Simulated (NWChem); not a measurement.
**Excited-state calculation of GeH3F**

System: GeH3F, SMILES [H][Ge]([H])([H])[F].
Method: EOM-CCSD/6-31G**/LANL2DZ, RHF, core potentials LANL2DZ (NWChem 7.3.0).

The run did not end well. The geometry comes from this level: GFN2-xTB.

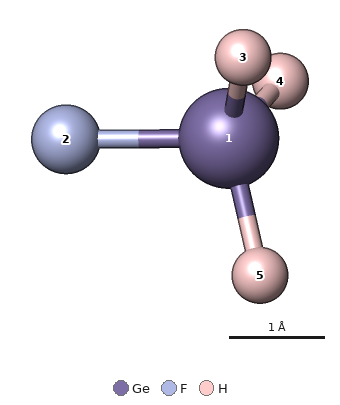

The structure (ball-and-stick view, seen at a tilt; atoms are numbered from 1 in the order of the input). Sticks mark near contacts.

## The input
```
start a
title "FGeH3"
memory 2200 mb

geometry units au noautosym nocenter noautoz
  Ge    -0.00238105     0.00136060    -0.26407033
  F      0.01938859    -0.03441191     3.01396199
  H      2.73740057     0.02218538    -0.93467744
  H     -1.38293937     2.38245331    -0.87970531
  H     -1.37146873    -2.37158739    -0.93550892
end

basis "ao basis" spherical bse
  Ge library LANL2DZ
  F library 6-31G**
  H library 6-31G**
end

ecp bse
  Ge library LANL2DZ
end

scf
  maxiter 60
  print low
end

tce
  scf
  ccsd
  freeze core 1
  maxiter 4
  nroots 1
end

task tce energy
```

Run on 1 thread of Intel Xeon @ 2.50GHz (Skylake/Cascade Lake), 64 GiB of memory available, shared host.

Launch command:
```bash
nwchem a.nw > a.out
```

## Log
```
Northwest Computational Chemistry Package (NWChem) 7.3.0
             --------------------------------------------------------

           Job information
           ---------------

    nwchem branch   = 7.3.0
    use scalapack   = T
    input           = a.nw
    prefix          = a.
    data base       = ./a.db
    status          = startup
    nproc           =        1

           Memory information
           ------------------

    heap     =     72089594 doubles =      550.0 Mbytes
    stack    =     72089599 doubles =      550.0 Mbytes
    global   =    144179200 doubles =     1100.0 Mbytes (distinct from heap & stack)
    total    =    288358393 doubles =     2200.0 Mbytes
    verify   = yes
    hardfail = no

           Directory information
           ---------------------

  0 permanent = .
  0 scratch   = .

                                NWChem Input Module
                                -------------------

                                       FGeH3
                                       -----

                             Geometry "geometry" -> ""
                             -------------------------

 Output coordinates in a.u. (scale by  1.000000000 to convert to a.u.)

  No.       Tag          Charge          X              Y              Z
 ---- ---------------- ---------- -------------- -------------- --------------
    1 Ge                  32.0000    -0.00238105     0.00136060    -0.26407033
    2 F                    9.0000     0.01938859    -0.03441191     3.01396199
    3 H                    1.0000     2.73740057     0.02218538    -0.93467744
    4 H                    1.0000    -1.38293937     2.38245331    -0.87970531
    5 H                    1.0000    -1.37146873    -2.37158739    -0.93550892

      Atomic Mass
      -----------

      Ge                73.921900
      F                 18.998400
      H                  1.007825

 Effective nuclear repulsion energy (a.u.)     128.1491180749

            Nuclear Dipole moment (a.u.)
            ----------------------------
        X                 Y               Z
 ---------------- ---------------- ----------------
     0.0812961800    -0.2331166900    15.9255156800

            XYZ format geometry
            -------------------
     5
 geometry
 Ge                   -0.00126000     0.00072000    -0.13974001
 F                     0.01026000    -0.01821000     1.59492011
 H                     1.44857010     0.01174000    -0.49461004
 H                    -0.73182005     1.26074009    -0.46552004
 H                    -0.72575005    -1.25499009    -0.49505004

 ==============================================================================
                                internuclear distances
 ------------------------------------------------------------------------------
       center one      |      center two      | atomic units |       a.u.
 ------------------------------------------------------------------------------
    2 F                |   1 Ge               |     3.27830  |     3.27830
    3 H                |   1 Ge               |     2.82074  |     2.82074
    4 H                |   1 Ge               |     2.82038  |     2.82038
    5 H                |   1 Ge               |     2.82066  |     2.82066
 ------------------------------------------------------------------------------
                         number of included internuclear distances:          4
 ==============================================================================

 ==============================================================================
                                 internuclear angles
 ------------------------------------------------------------------------------
        center 1       |       center 2       |       center 3       |  degrees
 ------------------------------------------------------------------------------
    2 F                |   1 Ge               |   3 H                |   103.38
    2 F                |   1 Ge               |   4 H                |   103.34
    2 F                |   1 Ge               |   5 H                |   103.42
    3 H                |   1 Ge               |   4 H                |   114.67
    3 H                |   1 Ge               |   5 H                |   114.90
    4 H                |   1 Ge               |   5 H                |   114.88
 ------------------------------------------------------------------------------
                            number of included internuclear angles:          6
 ==============================================================================

                      Basis "ao basis" -> "" (spherical)
                      -----
  [basis functions not shown]

 Summary of "ao basis" -> "" (spherical)
 ------------------------------------------------------------------------------
       Tag                 Description            Shells   Functions and Types
 ---------------- ------------------------------  ------  ---------------------
 Ge                         LANL2DZ                  4        8   2s2p
 F                          6-31G**                  6       14   3s2p1d
 H                          6-31G**                  3        5   2s1p

                 ECP       "ecp basis" -> "" (cartesian)
                -----
  [basis functions not shown]

                                 NWChem SCF Module
                                 -----------------

                                       FGeH3

  ao basis        = "ao basis"
  functions       =    37
  atoms           =     5
  closed shells   =     8
  open shells     =     0
  charge          =   0.00
  wavefunction    = RHF
  input vectors   = atomic
  output vectors  = ./a.movecs
  use symmetry    = F
  symmetry adapt  = F

 Forming initial guess at       0.1s

 Starting SCF solution at       0.1s

       Final RHF  results
       ------------------

         Total SCF energy =   -104.826602381061
      One-electron energy =   -190.069327662775
      Two-electron energy =     63.743705750059
 Nuclear repulsion energy =     21.499019531656

        Time for solution =      0.6s

                   NWChem Extensible Many-Electron Theory Module
                   ---------------------------------------------

              ======================================================
                   This portion of the program was automatically
                  generated by a Tensor Contraction Engine (TCE).
                  The development of this portion of the program
                 and TCE was supported by US Department of Energy,
                Office of Science, Office of Basic Energy Science.
                      TCE is a product of Battelle and PNNL.
              ======================================================

                                       FGeH3

            General Information
            -------------------
      Number of processors :     1
         Wavefunction type : Restricted Hartree-Fock
          No. of electrons :    16
           Alpha electrons :     8
            Beta electrons :     8
           No. of orbitals :    74
            Alpha orbitals :    37
             Beta orbitals :    37
        Alpha frozen cores :     1
         Beta frozen cores :     1
     Alpha frozen virtuals :     0
      Beta frozen virtuals :     0
         Spin multiplicity : singlet
    Number of AO functions :    37
       Number of AO shells :    19
        Use of symmetry is : off
      Symmetry adaption is : off
         Schwarz screening : 0.10D-09

          Correlation Information
          -----------------------
          Calculation type : Coupled-cluster singles & doubles
   Perturbative correction : none
            Max iterations :        4
        Residual threshold : 0.10D-06
     T(0) DIIS level shift : 0.00D+00
     L(0) DIIS level shift : 0.00D+00
     T(1) DIIS level shift : 0.00D+00
     L(1) DIIS level shift : 0.00D+00
     T(R) DIIS level shift : 0.00D+00
     T(I) DIIS level shift : 0.00D+00
   CC-T/L Amplitude update :  5-th order DIIS
               Target root :     1
           Target symmetry : none
      Symmetry restriction : off
   Dipole & oscillator str : off
                I/O scheme : Global Array Library
        L-threshold :  0.10D-06
        EOM-threshold :  0.10D-06
 no EOMCCSD initial starts read in
 TCE RESTART OPTIONS
 READ_INT:   F
 WRITE_INT:  F
 READ_TA:    F
 WRITE_TA:   F
 READ_XA:    F
 WRITE_XA:   F
 READ_IN3:   F
 WRITE_IN3:  F
 SLICE:      F
 D4D5:       F
 quantumc:   F
 qrotation:  F
 pwtce:      F
 qducc:      F
 nacto:                         0
 nrotv:                         0
 nrot:                          0

            Memory Information
            ------------------
          Available GA space size is     144177831 doubles
          Available MA space size is     144171884 doubles

 Maximum block size        32 doubles

 tile_dim =     29

 Block   Spin    Irrep     Size     Offset   Alpha
 -------------------------------------------------
   1    alpha     a      7 doubles       0       1
   2    beta      a      7 doubles       7       1
   3    alpha     a     29 doubles      14       3
   4    beta      a     29 doubles      43       3

 Global array virtual files algorithm will be used

 Parallel file system coherency ......... OK

 Fock matrix recomputed
 1-e file size   =             1296
 1-e file name   = ./a.f1

 tce_ao2e: fast2e=1
 half-transformed integrals in memory

 2-e (intermediate) file size =         4766858
 2-e (intermediate) file name = ./a.v2i

 tce_mo2e: fast2e=1
 2-e integrals stored in memory

 2-e file size   =          2874265
 2-e file name   = ./a.v2
 T1-number-of-tasks                    1

 t1 file size   =              203
 t1 file name   = ./a.t1
 t1 file handle =       -999
 T2-number-of-boxes                    2

 t2 file size   =            82418
 t2 file name   = ./a.t2
 t2 file handle =       -996
CCSD iterations
 ---------------------------------------------------------
 Iter          Residuum       Correlation     Cpu    Wall
 ---------------------------------------------------------
NEW TASK SCHEDULING
CCSD_T1_NTS --- OK
CCSD_T2_NTS --- OK
    1   0.1224943808695  -0.2515450022365     0.1     0.1
    2   0.0352224986140  -0.2622828323152     0.1     0.1
    3   0.0122332806876  -0.2672701847741     0.1     0.1
    4   0.0047750153391  -0.2684372743657     0.1     0.1
  0 ga offset                   0 size_xx_perproc                 203mx    1
 WRITE TENSOR
  filename: ./a.t1amp.000000
  unit nr:       79
  file size:            203
  rec_mem (KB):     2048
  rec_size:         262144
  number of tasks:            1
  0 ga offset                   0 size_xx_perproc               82418mx    1
 WRITE TENSOR
  filename: ./a.t2amp.000000
  unit nr:       80
  file size:          82418
  rec_mem (KB):     2048
  rec_size:         262144
  number of tasks:            1
 ------------------------------------------------------------------------
 ccsd_energy_loc: maxiter exceeded                   5
 ------------------------------------------------------------------------
 ------------------------------------------------------------------------
  current input line :
    36: task tce energy
 ------------------------------------------------------------------------
 ------------------------------------------------------------------------
 This type of error is most commonly associated with calculations not reaching convergence criteria
 ------------------------------------------------------------------------

0:ccsd_energy_loc: maxiter exceeded:Received an Error in Communication
  Errorcode: 5
```

## What the run reported

```tsv
quantity	value
outcome	not converged
basis functions	37
wall time	2.4 s
peak memory	0.16 GiB
```

Some settings of this run were drawn to be unusual or wrong (cc_iter set to 4 (from 100)). The run did not converge. Its last values are not results. The record of the run, not the program, notes: roots carry no spin label and some may be missed. Notes on the run: ccsd_energy_loc: maxiter exceeded.
